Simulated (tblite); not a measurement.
## C3H8AsGe: geometry relaxation (part 1 of 4)

C3H8AsGe, multiplicity 2, SMILES [CH2][C](=C)[GeH2][AsH2], computed with GFN2-xTB geometry optimisation, gas phase (tblite 0.8.0).

It belongs to a series of runs on one base structure; here: H removed from sp3 C.

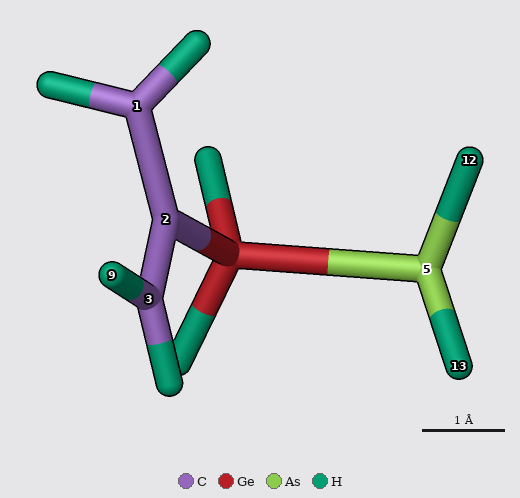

**Figure 1.** The structure as given in the input (stick view, seen at a tilt; atoms are numbered from 1 in the order of the input). Sticks mark near contacts. Bond lengths as drawn: As–Ge 2.41 Å, As–H 1.54 to 1.55 Å, C–C 1.34 to 1.48 Å, C–Ge 1.93 Å, C–H 1.08 to 1.12 Å and Ge–H 1.55 to 1.56 Å.

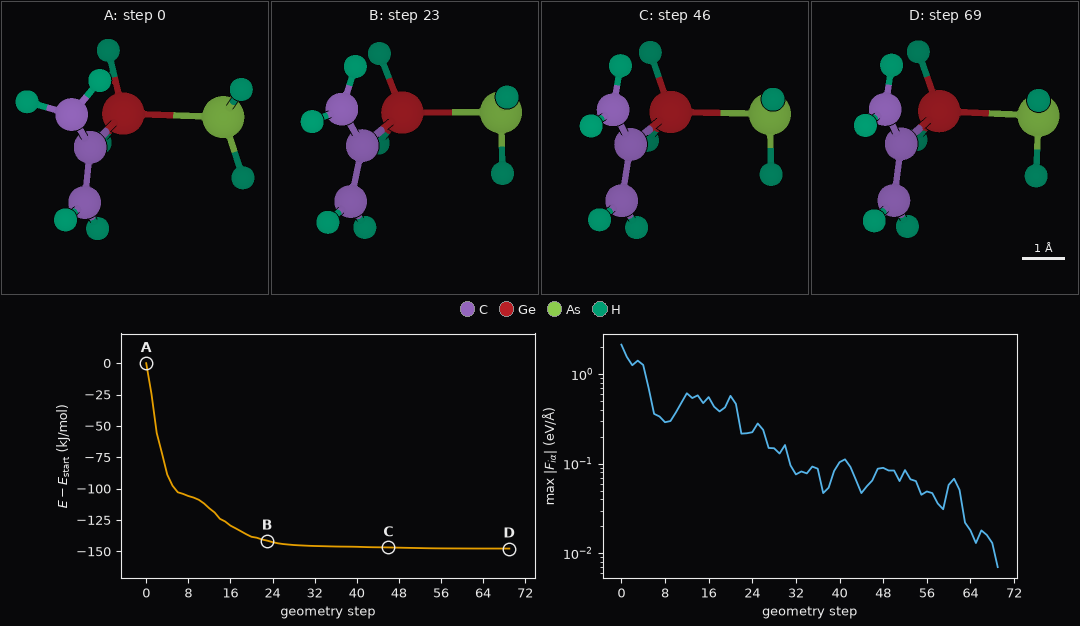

**Figure 2.** Frames of the relaxation (ball-and-stick view, seen at a tilt) above the curves, on which the letters mark them (steps are counted from 0).

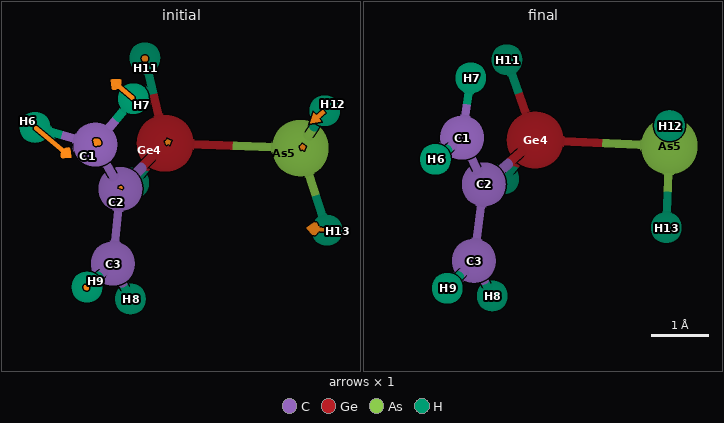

**Figure 3.** Before (left) and after (right) the relaxation, at one scale (ball-and-stick view, seen at a tilt). The orange arrows give the displacements, at true length. The atom that moves furthest after the best rigid fit is H6 (1.19 Å). By element the largest moves are H 1.19 Å, C 0.23 Å, Ge 0.16 Å, As 0.15 Å. Among the contacts that change: C1–C2 1.475 → 1.374 Å, C2–Ge4 1.926 → 1.982 Å, As5–H12 1.546 → 1.502 Å, Ge4–H11 1.564 → 1.520 Å. Among the angles that change: H12–As5–H13 110.5° → 89.2°, Ge4–As5–H13 109.8° → 90.7°, Ge4–As5–H12 106.9° → 90.7°. After 69 geometry steps the energy has fallen by 147.7 kJ/mol. Largest force component: 2.1 eV/Å at the start, 0.007 eV/Å at the end. (Atoms are counted from 1 in the order of the input.)

The input that produced these results follows, with the program's output.

The input
```
{"job": {"kind": "relax", "xc": "GFN2-xTB", "basis": "xTB"}, "charge": 0, "multiplicity": 2}
C     -1.665400     0.428400     1.100700
C     -0.877500    -0.014000    -0.065300
C     -1.310500    -1.085400    -0.739300
Ge     0.752800     0.857400    -0.605700
As     2.703600    -0.274800     0.242000
H     -2.456900     1.171000     0.828300
H     -1.066900     0.719600     1.973100
H     -0.771500    -1.457500    -1.598300
H     -2.241900    -1.547600    -0.399800
H      0.778800     0.953000    -2.156400
H      0.812600     2.297200     0.002300
H      2.537100    -0.368800     1.775800
H      2.801300    -1.678000    -0.375100
```

The first line tells a small driver script what to run in tblite; the rest is the geometry in Å.

Command:
```bash
OMP_NUM_THREADS=1 python <driver script> task.json out
```

The program's output
```
step      E/eV     max force
  0    -398.30260    2.543
  1    -398.55578    1.874
  2    -398.87924    1.729
  3    -399.04720    1.684
  4    -399.22279    1.374
  5    -399.31421    0.868
  6    -399.36852    0.460
  7    -399.38194    0.424
  8    -399.39953    0.339
  9    -399.41221    0.360
 10    -399.43089    0.424
 11    -399.46142    0.521
 12    -399.50137    0.889
 13    -399.53536    0.647
 14    -399.58765    0.627
 15    -399.60974    0.675
 16    -399.64374    0.790
 17    -399.66653    0.524
 18    -399.69052    0.503
 19    -399.71478    0.539
 20    -399.73626    0.614
 21    -399.74377    0.578
 22    -399.75857    0.278
 23    -399.76803    0.248
 24    -399.78017    0.286
 25    -399.78971    0.289
 26    -399.79600    0.248
 27    -399.80021    0.213
 28    -399.80409    0.212
 29    -399.80659    0.154
 30    -399.80869    0.166
 31    -399.81071    0.109
 32    -399.81221    0.108
 33    -399.81322    0.096
 34    -399.81428    0.083
 35    -399.81546    0.112
 36    -399.81651    0.117
 37    -399.81713    0.060
 38    -399.81753    0.063
 39    -399.81802    0.091
 40    -399.81886    0.129
 41    -399.82010    0.156
 42    -399.82143    0.118
 43    -399.82236    0.072
 44    -399.82289    0.068
 45    -399.82336    0.066
 46    -399.82404    0.080
 47    -399.82496    0.114
 48    -399.82602    0.102
 49    -399.82698    0.107
 50    -399.82780    0.107
 51    -399.82859    0.087
 52    -399.82946    0.105
 53    -399.83033    0.078
 54    -399.83105    0.081
 55    -399.83153    0.052
 56    -399.83188    0.056
 57    -399.83216    0.056
 58    -399.83235    0.040
 59    -399.83250    0.044
 60    -399.83268    0.064
 61    -399.83289    0.069
 62    -399.83308    0.052
 63    -399.83319    0.030
 64    -399.83323    0.019
 65    -399.83326    0.015
 66    -399.83330    0.019
 67    -399.83333    0.022
 68    -399.83336    0.016
 69    -399.83337    0.008
```

Trajectory as extended XYZ (Å, eV, eV/Å), 61 of the 70 frames kept, from step=0 to step=69
```
13
Properties=species:S:1:pos:R:3:forces:R:3 step=0 energy=-398.30260
C    -1.6654    0.4284    1.1007    0.9070   1.5220  -1.2000
C    -0.8775   -0.0140   -0.0653   -2.1430  -0.7270   1.1600
C    -1.3105   -1.0854   -0.7393   -0.2400   0.3320   0.1940
Ge    0.7528    0.8574   -0.6057    0.8630   0.0440   0.2940
As    2.7036   -0.2748    0.2420    1.6880   1.2100  -0.4580
H    -2.4569    1.1710    0.8283    0.4700  -0.9820   0.5140
H    -1.0669    0.7196    1.9731   -0.3840  -0.1720  -0.2180
H    -0.7715   -1.4575   -1.5983   -0.2200  -0.1170  -0.0300
H    -2.2419   -1.5476   -0.3998    0.5560  -0.1630  -0.4300
H     0.7788    0.9530   -2.1564    0.0180   0.0790   0.4490
H     0.8126    2.2972    0.0023   -0.0440  -0.4290  -0.3470
H     2.5371   -0.3688    1.7758   -0.6360  -0.6690  -0.6430
H     2.8013   -1.6780   -0.3751   -0.8330   0.0710   0.7170
13
Properties=species:S:1:pos:R:3:forces:R:3 step=1 energy=-398.55578
C    -1.6524    0.4501    1.0836    0.6170   1.1800  -0.3800
C    -0.9081   -0.0244   -0.0487   -0.7440  -0.0800   0.6270
C    -1.3139   -1.0806   -0.7366   -0.3150  -0.2430  -0.2980
Ge    0.7652    0.8580   -0.6015    0.4350  -0.2630   0.3860
As    2.7277   -0.2575    0.2355    1.5630   0.9690  -0.3630
H    -2.4502    1.1569    0.8356    0.0260  -0.5420   0.3420
H    -1.0724    0.7171    1.9699   -0.2470  -0.1000  -0.1690
H    -0.7747   -1.4592   -1.5987   -0.2330   0.0160   0.1140
H    -2.2340   -1.5499   -0.4060    0.2550  -0.3240  -0.3530
H     0.7790    0.9542   -2.1500    0.0300   0.0920   0.3970
H     0.8120    2.2911   -0.0027   -0.0280  -0.3070  -0.3030
H     2.5280   -0.3783    1.7666   -0.5800  -0.5880  -0.6910
H     2.7894   -1.6770   -0.3649   -0.7800   0.1900   0.6910
13
Properties=species:S:1:pos:R:3:forces:R:3 step=2 energy=-398.87924
C    -1.6204    0.5093    1.0578    0.1440   0.4770   0.7420
C    -0.9565   -0.0343   -0.0139    0.8780  -0.7930  -1.2610
C    -1.3281   -1.0867   -0.7460    0.0740   0.5790   0.1840
Ge    0.7898    0.8485   -0.5841    0.1120  -0.5890   0.3520
As    2.8030   -0.2093    0.2173    1.0570   0.2920  -0.0840
H    -2.4448    1.1271    0.8535   -1.0890   0.3480   0.0640
H    -1.0854    0.7117    1.9615    0.2140   0.1610   0.3220
H    -0.7856   -1.4597   -1.5946    0.0080   0.0290  -0.0890
H    -2.2191   -1.5637   -0.4234   -0.4850  -0.6970  -0.1410
H     0.7803    0.9584   -2.1307    0.0450   0.0950   0.3220
H     0.8105    2.2754   -0.0175   -0.0160  -0.0660  -0.1960
H     2.5000   -0.4070    1.7343   -0.3710  -0.3400  -0.8020
H     2.7519   -1.6691   -0.3319   -0.5720   0.5030   0.5870
13
Properties=species:S:1:pos:R:3:forces:R:3 step=3 energy=-399.04720
C    -1.5983    0.5532    1.0533    0.0700  -0.0880  -0.0270
C    -0.9740   -0.0576   -0.0153    1.4200   0.9040   0.0420
C    -1.3345   -1.0768   -0.7457   -0.4700  -0.9020  -0.7130
Ge    0.8078    0.8335   -0.5681    0.0620  -0.6000   0.2410
As    2.8658   -0.1755    0.2051    0.5550  -0.1770   0.1160
H    -2.4599    1.1147    0.8655   -1.1620   0.4540   0.0230
H    -1.0894    0.7113    1.9624    0.4950   0.2520   0.6830
H    -0.7916   -1.4600   -1.5946    0.0070   0.1120  -0.0070
H    -2.2183   -1.5838   -0.4363   -0.4610  -0.5890  -0.1410
H     0.7819    0.9625   -2.1135    0.0580   0.0760   0.2730
H     0.8093    2.2647   -0.0297   -0.0280   0.0190  -0.1270
H     2.4770   -0.4298    1.7013   -0.1780  -0.1420  -0.8330
H     2.7198   -1.6558   -0.3022   -0.3680   0.6800   0.4710
13
Properties=species:S:1:pos:R:3:forces:R:3 step=5 energy=-399.31421
C    -1.5635    0.6321    1.0315   -0.1430  -0.2320   0.0210
C    -0.9605   -0.0690   -0.0099    0.6160   0.4380   0.0240
C    -1.3649   -1.0853   -0.7624   -0.1270  -0.0900   0.0310
Ge    0.8488    0.7867   -0.5330    0.1310  -0.2260   0.0510
As    2.9875   -0.1326    0.1924   -0.4080  -0.7010   0.3090
H    -2.5200    1.0997    0.8922   -0.1600  -0.1250   0.1310
H    -1.0772    0.7218    1.9893    0.1040   0.2780  -0.1470
H    -0.7993   -1.4583   -1.5995    0.0290   0.0530  -0.0300
H    -2.2337   -1.6403   -0.4656   -0.2600  -0.1570  -0.1220
H     0.7869    0.9718   -2.0715    0.0490  -0.0400   0.1900
H     0.8054    2.2459   -0.0559   -0.0400  -0.0520  -0.0190
H     2.4336   -0.4719    1.6072    0.1630   0.1840  -0.5650
H     2.6526   -1.6001   -0.2325    0.0460   0.6700   0.1260
13
Properties=species:S:1:pos:R:3:forces:R:3 step=6 energy=-399.36852
C    -1.5668    0.6327    1.0318    0.0120  -0.2430  -0.0490
C    -0.9348   -0.0608   -0.0154   -0.1380   0.0620   0.0750
C    -1.3713   -1.0859   -0.7614    0.0990   0.1510   0.1610
Ge    0.8565    0.7735   -0.5280    0.1690  -0.0050   0.0250
As    2.9878   -0.1507    0.2011   -0.2110  -0.2290   0.0740
H    -2.5360    1.0979    0.8980    0.1510  -0.3260   0.1360
H    -1.0699    0.7319    1.9925   -0.0390   0.2830  -0.3610
H    -0.7979   -1.4568   -1.6026   -0.0960   0.0640   0.1170
H    -2.2460   -1.6532   -0.4715    0.0180   0.1290  -0.1470
H     0.7889    0.9719   -2.0617    0.0520  -0.0830   0.1730
H     0.8038    2.2435   -0.0590   -0.0240  -0.1640  -0.0140
H     2.4342   -0.4705    1.5796    0.0390   0.0910  -0.2070
H     2.6471   -1.5731   -0.2213   -0.0320   0.2690   0.0170
13
Properties=species:S:1:pos:R:3:forces:R:3 step=7 energy=-399.38194
C    -1.5679    0.6286    1.0314    0.0190  -0.1890  -0.0360
C    -0.9300   -0.0575   -0.0160   -0.2090  -0.0150   0.0660
C    -1.3712   -1.0841   -0.7590    0.0830   0.1140   0.1180
Ge    0.8607    0.7702   -0.5264    0.1400   0.0240   0.0320
As    2.9845   -0.1584    0.2042   -0.0710   0.0070  -0.0320
H    -2.5377    1.0927    0.9014    0.1340  -0.3370   0.1150
H    -1.0684    0.7389    1.9880   -0.0130   0.2830  -0.3150
H    -0.7991   -1.4553   -1.6013   -0.0900   0.0630   0.1160
H    -2.2488   -1.6541   -0.4751    0.0750   0.1910  -0.1320
H     0.7902    0.9706   -2.0567    0.0560  -0.0900   0.1470
H     0.8030    2.2405   -0.0598   -0.0130  -0.1670  -0.0050
H     2.4349   -0.4686    1.5702   -0.0280   0.0430  -0.0440
H     2.6453   -1.5628   -0.2185   -0.0820   0.0740  -0.0310
13
Properties=species:S:1:pos:R:3:forces:R:3 step=8 energy=-399.39953
C    -1.5677    0.6225    1.0295   -0.0280  -0.0960   0.0170
C    -0.9289   -0.0541   -0.0144   -0.0840  -0.0670   0.0050
C    -1.3706   -1.0805   -0.7546    0.0250   0.0180  -0.0040
Ge    0.8703    0.7651   -0.5223    0.0340   0.0130   0.0540
As    2.9840   -0.1647    0.2062    0.0980   0.2690  -0.1390
H    -2.5383    1.0773    0.9091   -0.0140  -0.2910   0.0660
H    -1.0666    0.7545    1.9758    0.1000   0.2900  -0.1440
H    -0.8030   -1.4519   -1.5970   -0.0230   0.0490   0.0490
H    -2.2504   -1.6522   -0.4837    0.0560   0.2070  -0.0660
H     0.7934    0.9672   -2.0458    0.0620  -0.0940   0.0830
H     0.8018    2.2321   -0.0619    0.0050  -0.1210   0.0220
H     2.4332   -0.4672    1.5552   -0.0980   0.0010   0.1690
H     2.6384   -1.5476   -0.2137   -0.1310  -0.1770  -0.1120
13
Properties=species:S:1:pos:R:3:forces:R:3 step=9 energy=-399.41221
C    -1.5673    0.6179    1.0278   -0.0390  -0.0430   0.0720
C    -0.9303   -0.0527   -0.0124    0.0970  -0.0600  -0.0410
C    -1.3701   -1.0778   -0.7519   -0.0150  -0.0370  -0.1000
Ge    0.8783    0.7614   -0.5179   -0.0670  -0.0230   0.0660
As    2.9871   -0.1635    0.2048    0.1400   0.3000  -0.1420
H    -2.5391    1.0601    0.9164   -0.1880  -0.2290   0.0270
H    -1.0636    0.7710    1.9642    0.1940   0.2990  -0.0050
H    -0.8064   -1.4485   -1.5931    0.0540   0.0260  -0.0400
H    -2.2505   -1.6476   -0.4915   -0.0280   0.1610  -0.0010
H     0.7968    0.9631   -2.0360    0.0630  -0.0940   0.0250
H     0.8009    2.2234   -0.0633    0.0150  -0.0550   0.0500
H     2.4295   -0.4667    1.5465   -0.0990   0.0030   0.2390
H     2.6302   -1.5394   -0.2115   -0.1270  -0.2480  -0.1500
13
Properties=species:S:1:pos:R:3:forces:R:3 step=10 energy=-399.43089
C    -1.5676    0.6095    1.0268   -0.0120   0.0320   0.1450
C    -0.9294   -0.0515   -0.0100    0.2880  -0.0300  -0.0530
C    -1.3695   -1.0741   -0.7497   -0.0480  -0.0750  -0.2050
Ge    0.8887    0.7551   -0.5101   -0.1890  -0.0660   0.0710
As    2.9930   -0.1577    0.2008    0.1230   0.1970  -0.0830
H    -2.5446    1.0298    0.9278   -0.3750  -0.1790  -0.0090
H    -1.0549    0.8022    1.9468    0.2720   0.3070   0.1070
H    -0.8100   -1.4432   -1.5885    0.1530  -0.0180  -0.1690
H    -2.2520   -1.6378   -0.5028   -0.1520   0.0820   0.0810
H     0.8033    0.9549   -2.0208    0.0580  -0.0920  -0.0580
H     0.7998    2.2098   -0.0642    0.0210   0.0500   0.0920
H     2.4229   -0.4653    1.5377   -0.0560   0.0260   0.2490
H     2.6161   -1.5311   -0.2113   -0.0830  -0.2360  -0.1680
13
Properties=species:S:1:pos:R:3:forces:R:3 step=12 energy=-399.50137
C    -1.5715    0.5613    1.0391    0.4250   0.6130   0.4840
C    -0.9009   -0.0450   -0.0029    0.2860  -0.0260   0.1590
C    -1.3658   -1.0576   -0.7517   -0.0980  -0.0330  -0.3190
Ge    0.9163    0.7251   -0.4733   -0.4890  -0.0780   0.0200
As    3.0060   -0.1364    0.1840    0.0050  -0.3530   0.2090
H    -2.5946    0.8716    0.9790   -0.2800  -0.3390   0.0650
H    -0.9953    0.9751    1.8651   -0.1540   0.0660  -0.2510
H    -0.8116   -1.4208   -1.5836    0.3320  -0.1670  -0.4600
H    -2.2742   -1.5800   -0.5458   -0.3430  -0.0700   0.2160
H     0.8376    0.9074   -1.9611    0.0070  -0.0720  -0.3710
H     0.7965    2.1552   -0.0560    0.0130   0.4360   0.2210
H     2.3977   -0.4477    1.5209    0.1660   0.0640   0.1320
H     2.5555   -1.5076   -0.2316    0.1310  -0.0410  -0.1050
13
Properties=species:S:1:pos:R:3:forces:R:3 step=13 energy=-399.53536
C    -1.5679    0.5554    1.0509    0.3420   0.5420   0.0890
C    -0.8919   -0.0449    0.0008    0.0530  -0.0830   0.2400
C    -1.3647   -1.0546   -0.7575   -0.0570   0.0820  -0.2010
Ge    0.9108    0.7210   -0.4669   -0.3700  -0.0180  -0.0260
As    3.0036   -0.1346    0.1820   -0.0740  -0.4800   0.2690
H    -2.6078    0.8310    0.9892   -0.0370  -0.3900   0.1460
H    -0.9834    1.0154    1.8427   -0.1970   0.0610  -0.1660
H    -0.8056   -1.4187   -1.5899    0.2330  -0.1370  -0.3540
H    -2.2829   -1.5625   -0.5493   -0.2650  -0.0720   0.1560
H     0.8454    0.8944   -1.9571   -0.0150  -0.0600  -0.3480
H     0.7965    2.1511   -0.0484    0.0020   0.4330   0.2040
H     2.3961   -0.4405    1.5302    0.2150   0.0490   0.0180
H     2.5473   -1.5119   -0.2444    0.1700   0.0730  -0.0280
13
Properties=species:S:1:pos:R:3:forces:R:3 step=14 energy=-399.58765
C    -1.5584    0.5549    1.0684    0.0520   0.2310  -0.5810
C    -0.8805   -0.0479    0.0114   -0.2910  -0.1910   0.2000
C    -1.3619   -1.0488   -0.7712   -0.0960   0.1350   0.0140
Ge    0.8877    0.7206   -0.4627    0.0800   0.1530  -0.1040
As    2.9898   -0.1439    0.1855   -0.1390  -0.4490   0.2450
H    -2.6217    0.7692    1.0033    0.2770  -0.3890   0.2790
H    -0.9719    1.0696    1.8109   -0.1460   0.1520   0.0670
H    -0.7902   -1.4197   -1.6076   -0.0660   0.0030   0.0070
H    -2.2993   -1.5348   -0.5457    0.0590  -0.0190  -0.0420
H     0.8546    0.8746   -1.9671   -0.0600  -0.0330  -0.1680
H     0.7974    2.1605   -0.0295   -0.0170   0.2600   0.1020
H     2.4029   -0.4269    1.5571    0.2050  -0.0340  -0.1420
H     2.5471   -1.5268   -0.2705    0.1430   0.1800   0.1220
13
Properties=species:S:1:pos:R:3:forces:R:3 step=15 energy=-399.60974
C    -1.5525    0.5556    1.0694   -0.0050   0.3300  -0.4330
C    -0.8747   -0.0509    0.0192   -0.3050  -0.2070   0.0750
C    -1.3633   -1.0431   -0.7778   -0.0990   0.0910   0.0600
Ge    0.8840    0.7171   -0.4568    0.2070   0.2330  -0.1290
As    2.9873   -0.1522    0.1890   -0.1090  -0.3330   0.1810
H    -2.6315    0.7175    1.0209    0.4760  -0.3540   0.3220
H    -0.9626    1.1158    1.7883   -0.3450  -0.0060  -0.0910
H    -0.7854   -1.4172   -1.6143   -0.1690   0.0530   0.1290
H    -2.3088   -1.5190   -0.5513    0.1460  -0.0090  -0.1010
H     0.8618    0.8604   -1.9651   -0.0770  -0.0180  -0.1260
H     0.7969    2.1613   -0.0200   -0.0190   0.1920   0.0640
H     2.4047   -0.4210    1.5597    0.1770  -0.0890  -0.1000
H     2.5397   -1.5240   -0.2789    0.1210   0.1160   0.1490
13
Properties=species:S:1:pos:R:3:forces:R:3 step=16 energy=-399.64374
C    -1.5381    0.5849    1.0585   -0.5270  -0.1920  -0.5560
C    -0.8773   -0.0637    0.0335    0.0050   0.0020  -0.2700
C    -1.3716   -1.0374   -0.7913   -0.0190   0.0440   0.1840
Ge    0.8742    0.7234   -0.4580    0.3940   0.2680  -0.1010
As    2.9829   -0.1785    0.2037    0.0140   0.1430  -0.0830
H    -2.6279    0.6590    1.0472    0.4680  -0.2010   0.3190
H    -0.9708    1.1508    1.7695   -0.0770   0.2050   0.1320
H    -0.7799   -1.4179   -1.6260   -0.3480   0.1550   0.3450
H    -2.3173   -1.5095   -0.5518    0.1770  -0.0440  -0.2000
H     0.8633    0.8480   -1.9816   -0.0850   0.0090   0.0470
H     0.7966    2.1841   -0.0038   -0.0150  -0.0540  -0.0510
H     2.4177   -0.4197    1.5648    0.0240  -0.2010   0.0960
H     2.5439   -1.5229   -0.2826   -0.0110  -0.1350   0.1370
13
Properties=species:S:1:pos:R:3:forces:R:3 step=17 energy=-399.66653
C    -1.5416    0.5827    1.0495   -0.0260   0.1770  -0.0020
C    -0.8733   -0.0648    0.0351    0.1180   0.1010  -0.3110
C    -1.3738   -1.0325   -0.7918   -0.0030   0.0050   0.1590
Ge    0.8838    0.7236   -0.4537    0.2400   0.2170  -0.0810
As    2.9829   -0.1840    0.2055    0.1180   0.2410  -0.1200
H    -2.6266    0.6141    1.0685    0.2950  -0.1470   0.2910
H    -0.9668    1.1907    1.7506   -0.4340  -0.1540  -0.2500
H    -0.7849   -1.4118   -1.6221   -0.2500   0.0900   0.2140
H    -2.3206   -1.4994   -0.5632    0.0620  -0.0760  -0.1470
H     0.8679    0.8373   -1.9744   -0.0740   0.0280   0.0040
H     0.7954    2.1801    0.0006   -0.0030  -0.0210  -0.0500
H     2.4182   -0.4193    1.5604   -0.0070  -0.2240   0.1850
H     2.5350   -1.5162   -0.2827   -0.0360  -0.2380   0.1090
```

Run time: the GFN2-xTB geometry optimisation behind this (13 atoms in its input) took 0.4 s of wall time on one thread of Arm Neoverse V1, with a peak memory of 0.18 GiB. The host was shared with other jobs.
